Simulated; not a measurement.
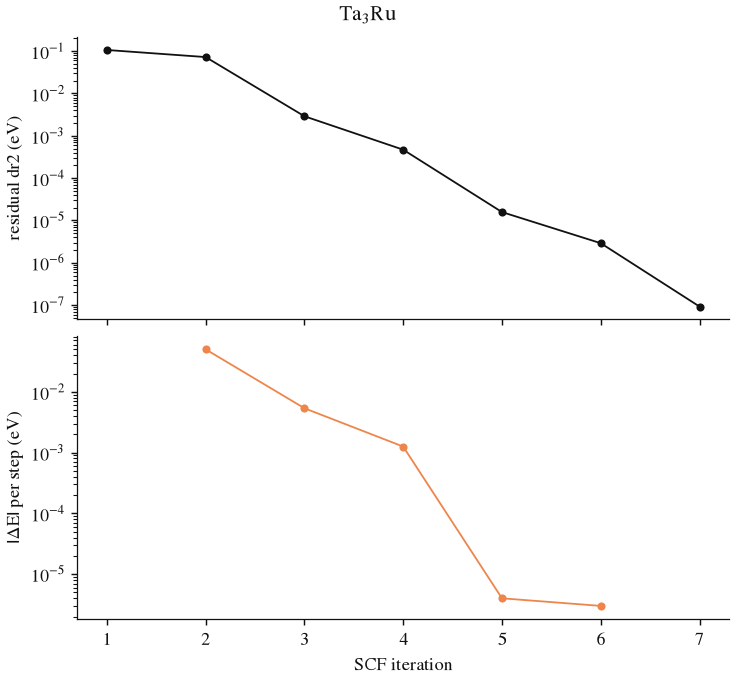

The plot shows the SCF iterations of a calculation: density residual dr2, step-to-step change of the Harris–Foulkes energy. Energy differences below 3 × 10⁻⁶ eV aren't drawn. The starting density is a sum of atomic densities corrected by a trained network.

Ta3Ru (4 atoms in the cell), run with an electronic-structure code.

```
crystal:
  lattice:
    - [4.0933391494, 0.0, 0.0]
    - [0.0, 4.0933391494, 0.0]
    - [0.0, 0.0, 4.0933391494]
  atoms:
    - { symbol: Ta, position: [0.0, 0.5, 0.5] }
    - { symbol: Ta, position: [0.5, 0.0, 0.5] }
    - { symbol: Ta, position: [0.5, 0.5, 0.0] }
    - { symbol: Ru, position: [0.0, 0.0, 0.0] }
basis:
  ecutwfc: 500
kpoints:
  mp_grid: { grid: [12, 12, 12] }
hamiltonian:
  xc: r2scan
scf:
  occupations: { method: gaussian, width: 1.0 }
  max_iter: 75
output:
  forces: true
  eigenvalues: true
  stress: true
```

Run as:
```bash
dft run input.yaml --threads 1 --pin off --max-ram 3072MiB --backend cpu --events-out ev --progress --plain --runs-dir out
```

**Did the calculation converge?**

It converged, after 7 iterations. The residual falls at every step. From the first spectrum the program read the system as a metal and chose the Kerker preconditioner.

**What is the residual at the start and at the end?**

It starts near 0.1 and ends near 9 × 10⁻⁸ eV.

**Is anything amiss with this input?**

The input holds a fault (a smearing of electronvolts). The SCF closed all the same, which doesn't make the results meaningful for the real system.

Run time: the run behind this (4 atoms in its input) needed 18 s of wall time on one thread of Arm Neoverse V2, with a peak memory of 0.57 GiB. The host was shared, so the time is rough. The program was a development build.
